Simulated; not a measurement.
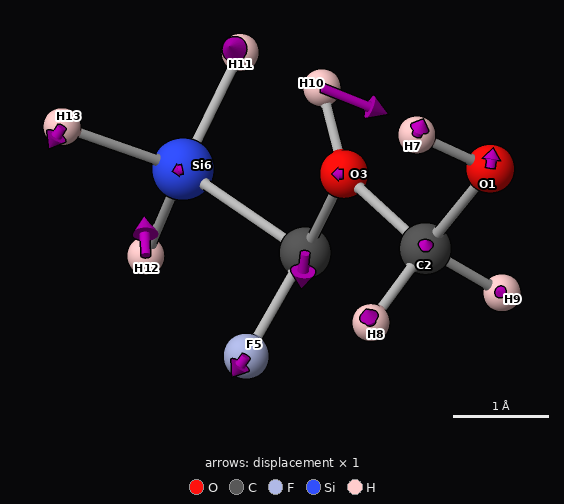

This is a relaxation of C$_{2}$H$_{7}$FO$_{2}$Si. The starting structure is drawn; purple arrows show the displacements, at their true length. The two geometries are superimposed by the best rigid fit.

Style: ball-and-stick. Shown from a free direction.

The run was meant to prepare an end point of a later path (hydrogen shift) calculation, from a guessed geometry; whether the relaxed structure still is that end point isn't judged here.

Computed with RKS PBE/STO-3G.

Input
```yaml
crystal:
  periodic: [false, false, false]
  atoms:
    - { symbol: O, position_ang: [-0.3066, -2.9175, 0.6054] }
    - { symbol: C, position_ang: [0.2607, -1.8032, -0.0887] }
    - { symbol: O, position_ang: [-0.3792, -0.5965, 0.3207] }
    - { symbol: C, position_ang: [0.4551, 0.5545, -0.1321] }
    - { symbol: F, position_ang: [0.522, 0.3968, -1.4968] }
    - { symbol: Si, position_ang: [-0.3807, 2.2338, 0.2063] }
    - { symbol: H, position_ang: [-1.2432, -2.8765, 0.2719] }
    - { symbol: H, position_ang: [0.1821, -1.9277, -1.173] }
    - { symbol: H, position_ang: [1.3325, -1.7928, 0.2111] }
    - { symbol: H, position_ang: [-0.95969, -0.15774, 0.99198] }
    - { symbol: H, position_ang: [-0.5155, 2.4699, 1.6919] }
    - { symbol: H, position_ang: [0.4908, 3.3194, -0.3223] }
    - { symbol: H, position_ang: [-1.785, 2.3812, -0.4123] }
basis:
  gaussian: { orbitals: STO-3G }
hamiltonian:
  xc: pbe
relax:
  f_tol: 0.02
  max_steps: 50
```

Command:
```bash
dft run input.yaml --threads 1 --pin off --max-ram 2048MiB --backend cpu --events-out ev --progress --plain --runs-dir out
```

**What did the optimiser do to the structure, and how much energy did it gain?**

H10 moves most after the best rigid fit: 0.81 Å. By element the largest moves are H 0.81 Å, C 0.47 Å, F 0.30 Å, O 0.23 Å, Si 0.12 Å. Near-neighbour distances that change, for instance: O3–C4 1.492 → 1.906 Å, C4–Si6 1.906 → 2.036 Å, C2–O3 1.426 → 1.534 Å, Si6–H13 1.542 → 1.465 Å. Among the angles between lasting bonds that change: C2–O3–H10 146.4° → 101.1°, O3–C2–H8 110.4° → 103.0°, C4–Si6–H13 114.4° → 120.5°. Among other motions, groups turn about C2–O3 by about 45°, C4–Si6 by about 30°. Over 14 geometry steps the energy falls by 2.921 eV. The largest force component goes from 4.5 to 0.01 eV/Å. Cost: 83 s on 1 thread of Arm Neoverse N1 (shared host), peak memory 0.16 GiB.

Limits of the set-up: STO-3G is a minimal basis, so the numbers are rough.
